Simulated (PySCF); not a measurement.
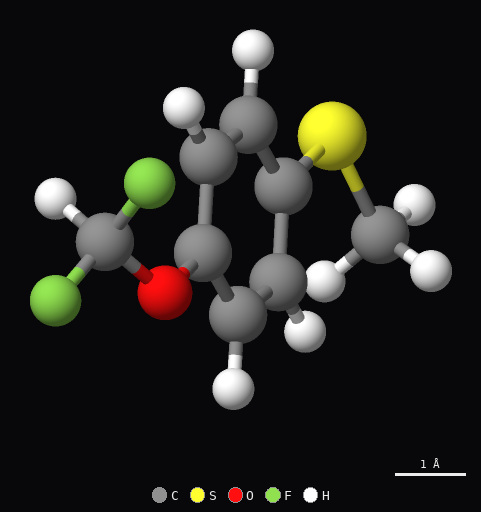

This is the input geometry for a relaxation of C8H8F2OS. The picture is a ball-and-stick view, seen from a free direction.

The start comes from GFN2-xTB.

The calculation used PySCF 2.14.0, density-fitted response routines, PBE0-D3(BJ)/def2-SVP geometry optimisation, gas phase.

```xyz
20

C    -3.9431    0.4011   -0.1815
S    -2.9083    0.0097    1.2586
C    -1.2624    0.0363    0.6254
C    -0.2374   -0.1190    1.5547
C     1.0858   -0.1166    1.1580
C     1.3923    0.0327   -0.1876
O     2.6913    0.0602   -0.6869
C     3.6739   -0.4924    0.0454
F     4.1485    0.3565    0.9973
F     4.7098   -0.7400   -0.7691
C     0.3766    0.1929   -1.1196
C    -0.9448    0.1986   -0.7178
H    -4.9588    0.4527    0.1985
H    -3.6547    1.3639   -0.5928
H    -3.8694   -0.3881   -0.9241
H    -0.4871   -0.2353    2.5978
H     1.8611   -0.2077    1.9025
H     3.3971   -1.4340    0.5592
H     0.6384    0.3135   -2.1581
H    -1.7141    0.3255   -1.4615
```

### What does the optimiser find from here?

The largest move after the best rigid fit is that of F9, 0.27 Å. Largest moves by element: F 0.27 Å, H 0.26 Å, O 0.10 Å, C 0.09 Å, S 0.05 Å. Near-neighbour distances that change, for instance: C6–O7 1.392 → 1.372 Å, C1–S2 1.816 → 1.797 Å, O7–C8 1.344 → 1.358 Å, C11–H19 1.078 → 1.091 Å. Among the angles between lasting bonds that change: O7–C8–H18 114.8° → 112.5°. Over 10 geometry steps the energy falls by 0.077 eV.

Final geometry:

```xyz
20

C    -3.9197    0.3338   -0.1865
S    -2.9154    0.0541    1.2772
C    -1.2692    0.0851    0.6488
C    -0.2334   -0.0472    1.5841
C     1.0996   -0.0297    1.1894
C     1.4154    0.1047   -0.1647
O     2.7029    0.1421   -0.6373
C     3.6590   -0.5687    0.0152
F     4.1139    0.1102    1.0905
F     4.6798   -0.7198   -0.8237
C     0.3978    0.2399   -1.1050
C    -0.9342    0.2355   -0.7030
H    -4.9600    0.3438    0.1667
H    -3.6980    1.3045   -0.6543
H    -3.8080   -0.4755   -0.9231
H    -0.4740   -0.1501    2.6453
H     1.8891   -0.0917    1.9395
H     3.2933   -1.5545    0.3583
H     0.6658    0.3494   -2.1573
H    -1.7097    0.3449   -1.4617
```

The end point in the same view:

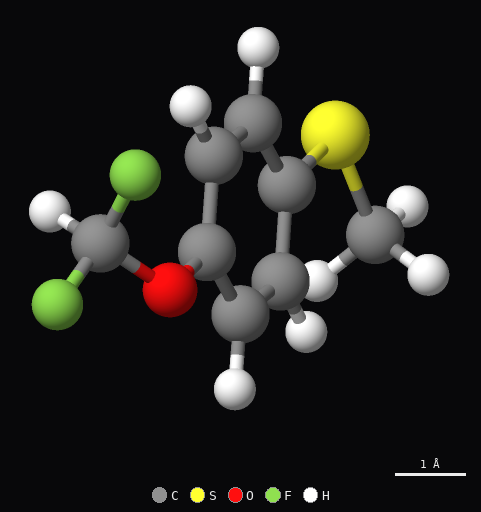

Timing: the PBE0-D3(BJ)/def2-SVP geometry optimisation behind this (20 atoms in its input) took 6.9 min on one thread of Arm Neoverse V1, with a peak memory of 0.94 GiB. The host was shared, so the time is rough.
